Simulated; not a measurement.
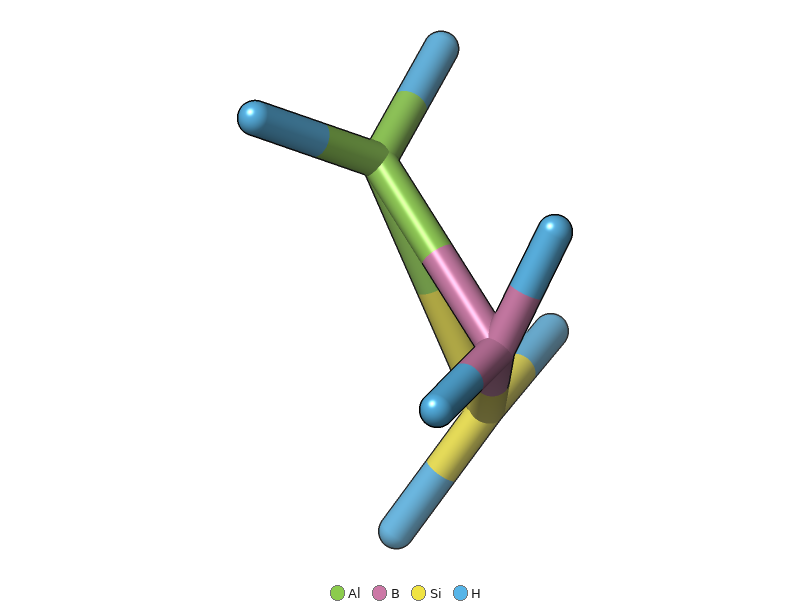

The geometry was computed by an optimisation with PBE0-D4/def2-TZVP. No frequency run is at hand to confirm it as a minimum. Properties computed with RKS B3LYP-D4/def2-TZVPP.

Q: What is the dispersion correction?

A: −27.3 kJ/mol.

Time and hardware: the B3LYP-D4/def2-TZVPP run behind this (9 atoms in its input) took 2.7 s of wall time on 2 threads of Arm Neoverse V1. The host was shared, and the program was a development build.
